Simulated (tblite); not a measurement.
**Frequency calculation, with input and output: C₅H₉NOSi**

- system: C₅H₉NOSi, SMILES N#CCO[SiH]1CCC1
- method: GFN2-xTB harmonic vibrations, gas phase (tblite 0.8.0)

It belongs to a series of runs on one base structure; here: H on C replaced by CN.

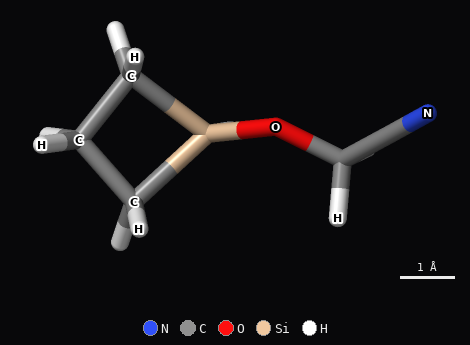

**Figure 1.** The structure (stick view, seen at a tilt). Bond lengths as drawn: C–C 1.45 to 1.54 Å, C–H 1.09 to 1.10 Å, C–N 1.14 Å, C–O 1.40 Å, C–Si 1.89 to 1.91 Å, H–Si 1.47 Å and O–Si 1.63 Å.

## Summary

```json
{"quantity": "outcome", "value": "converged"}
{"quantity": "total energy", "value": "−652.4939 eV"}
{"quantity": "zero-point energy", "value": "81.7460 kcal/mol"}
{"quantity": "hardware", "value": "1 CPU thread, shared host"}
{"quantity": "wall time", "value": "1 s"}
{"quantity": "peak memory", "value": "0.18 GiB"}
```

## Input
```
{"job": {"kind": "ir", "xc": "GFN2-xTB", "basis": "xTB"}, "charge": 0, "multiplicity": 1}
N      4.382070     0.704123     1.408397
C      3.561635     0.556039     0.628203
C      2.511755     0.366259    -0.353341
O      1.261079     0.459430     0.257875
Si    -0.202613     0.427977    -0.449700
C     -1.173097    -1.208934    -0.589223
C     -2.312199    -0.589169     0.245960
C     -1.587645     0.641156     0.824617
H      2.646068    -0.620583    -0.818321
H      2.618702     1.134122    -1.132352
H     -0.209348     1.258366    -1.657725
H     -1.491259    -1.570935    -1.563462
H     -0.711899    -2.043986    -0.063140
H     -3.130854    -0.276864    -0.400207
H     -2.714252    -1.259610     1.003842
H     -2.178265     1.551508     0.794276
H     -1.276877     0.483132     1.854389
```

The first line tells a small driver script what to run in tblite; the rest is the geometry in Å.

Run as:
```bash
OMP_NUM_THREADS=1 python <driver script> task.json out
```

## Output
```
mode    cm-1     km/mol
  1      16.0      3.29
  2      64.0      7.51
  3      68.6      3.03
  4     126.7      3.78
  5     168.8      3.70
  6     216.6      8.53
  7     239.3      5.23
  8     363.4      3.60
  9     455.5      8.77
 10     538.9     12.82
 11     561.2     80.54
 12     678.1     17.42
 13     696.3    110.83
 14     719.6    119.07
 15     733.2     91.51
 16     795.2     30.38
 17     872.6    103.48
 18     886.1     73.98
 19     940.5      1.31
 20     967.5     31.12
 21     994.4     16.81
 22     999.5      0.77
 23    1048.9      1.73
 24    1133.6    264.66
 25    1162.2      4.80
 26    1185.3      7.12
 27    1189.3      1.94
 28    1214.2     13.70
 29    1227.6      1.35
 30    1289.6      3.65
 31    1303.5      1.25
 32    1422.0      3.56
 33    1468.4      3.67
 34    1470.2      2.24
 35    1502.5      0.11
 36    2235.3    336.52
 37    2415.1    156.82
 38    2867.0     18.07
 39    2889.6     30.97
 40    2983.8      8.43
 41    2997.4     40.02
 42    3006.6     37.65
 43    3016.1     36.63
 44    3019.3     92.47
 45    3032.2     44.93
```

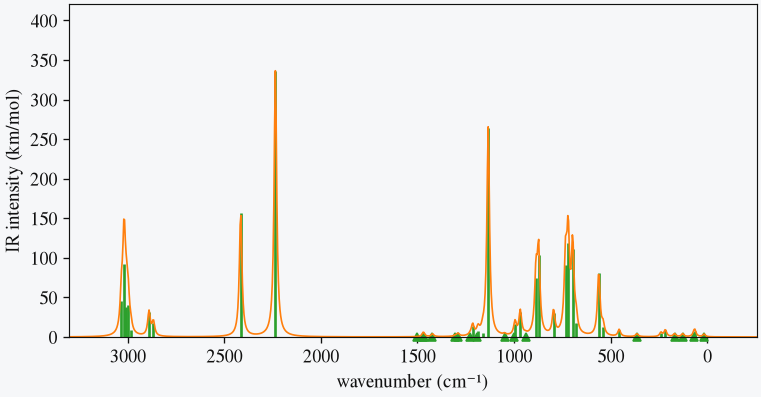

**Figure 2.** Harmonic infrared spectrum, unscaled: sticks (degenerate modes added up, dark ones marked on the axis) with a Lorentzian envelope of 16 cm⁻¹ full width, scaled to the tallest stick. 45 modes from 16 to 3032 cm⁻¹, none imaginary. The strongest line is at 2235 cm⁻¹ (337 km/mol).

Hardware used: one thread of Arm Neoverse N1. The machine was shared with other jobs.
